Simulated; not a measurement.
C2H4FNOSi: single-point calculation

The run: single-point calculation of C2H4FNOSi, multiplicity 3, SMILES C[SiH](F)N=C=O. Method and program: BLYP/cc-pVDZ, UKS.

The geometry is that of the parent species in another charge or spin state. The geometry comes from this level: PBE0-D4/def2-TZVP.

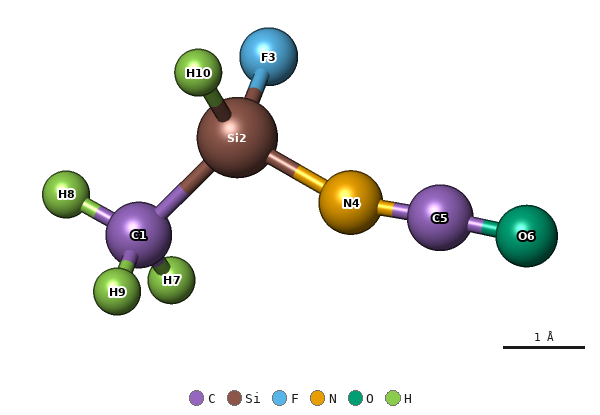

Figure 1. The input geometry (ball-and-stick view, seen at a tilt; atoms are numbered from 1 in the order of the input). Bond lengths as drawn: C–H 1.09 Å, C–N 1.19 Å, C–O 1.16 Å, C–Si 1.84 Å, F–Si 1.60 Å, H–Si 1.48 Å and N–Si 1.70 Å.

### Input
```yaml
basis:
  gaussian:
    orbitals: cc-pVDZ
crystal:
  periodic: [false, false, false]
  atoms:
    - {symbol: C, position_ang: [-1.318900, -0.731800, 0.573000]}
    - {symbol: Si, position_ang: [0.243800, -0.552500, -0.384700]}
    - {symbol: F, position_ang: [1.343500, -1.551500, 0.196800]}
    - {symbol: N, position_ang: [0.842100, 1.034600, -0.218600]}
    - {symbol: C, position_ang: [1.568200, 1.980200, -0.298100]}
    - {symbol: O, position_ang: [2.243900, 2.924800, -0.355000]}
    - {symbol: H, position_ang: [-1.152000, -0.507500, 1.629000]}
    - {symbol: H, position_ang: [-1.705900, -1.750300, 0.493100]}
    - {symbol: H, position_ang: [-2.079000, -0.045100, 0.192700]}
    - {symbol: H, position_ang: [0.097700, -0.852100, -1.825100]}
magnetization:
  spin_polarized: true
  initial_magnetization: 2
accuracy: high
output: {orbitals: {seedname: orbitals}}
hamiltonian:
  xc: {name: BLYP}
```

Machine: 1 thread of Arm Neoverse V2, 24 GiB of memory available, shared host.

Run as:
```bash
dft run input.yaml --threads 1 --pin off --max-ram 2610MiB --events-out events.jsonl --progress --plain --runs-dir runs
```

### Output
```
Functional definition: BLYP
  name "BLYP"
  parameter beta = 0.0042
  parameter a = 0.04918
  parameter b = 0.132
  parameter c = 0.2533
  parameter d = 0.349
  exchange = b88_x(beta = beta)
  correlation = lyp_c(a = a, b = b, c = c, d = d)
2440 factors; integrals over basis functions are off by at most 3.7e-9 eV
mean field evaluation 1: about -16250.3256 eV, gradient 5.7e1 eV
mean field evaluation 2: about -16200.1063 eV, gradient 1.1e2 eV
mean field evaluation 4: about -16259.6436 eV, gradient 2.9e1 eV
mean field evaluation 8: about -16265.1593 eV, gradient 1.8e0 eV
mean field evaluation 16: about -16265.1890 eV, gradient 1.0e-1 eV
mean field evaluation 32: about -16265.1894 eV, gradient 4.0e-6 eV
mean field evaluation 64: about -16265.1802 eV, gradient 2.1e0 eV
mean field evaluation 96: about -16264.6665 eV, gradient 2.7e0 eV
mean field evaluation 128: about -16265.1555 eV, gradient 3.8e-1 eV
mean field -16265.27478124 eV, -597.7378232115 hartree, gradient 2.3e-8 eV, S^2 2.002752; 16 other end points of the search recorded, 0 dependent functions left out
reference -16265.27483899 eV, -597.7378253336 hartree; 28, 26 occupied and 80, 82 virtual orbitals, 2440 factors
Total energy: -16265.27483899 eV, -597.7378253336 hartree
```

### Summary

```json
{"quantity": "outcome", "value": "converged"}
{"quantity": "total energy", "value": "−597.737825 hartree"}
{"quantity": "basis functions", "value": "108"}
{"quantity": "⟨S²⟩", "value": "2.003"}
{"quantity": "SCF solution under orbital rotations", "value": "stable"}
{"quantity": "HOMO (either spin)", "value": "−0.71 eV"}
{"quantity": "LUMO (either spin)", "value": "−6.79 eV"}
{"quantity": "wall time", "value": "67 s"}
{"quantity": "peak memory", "value": "0.42 GiB"}
```
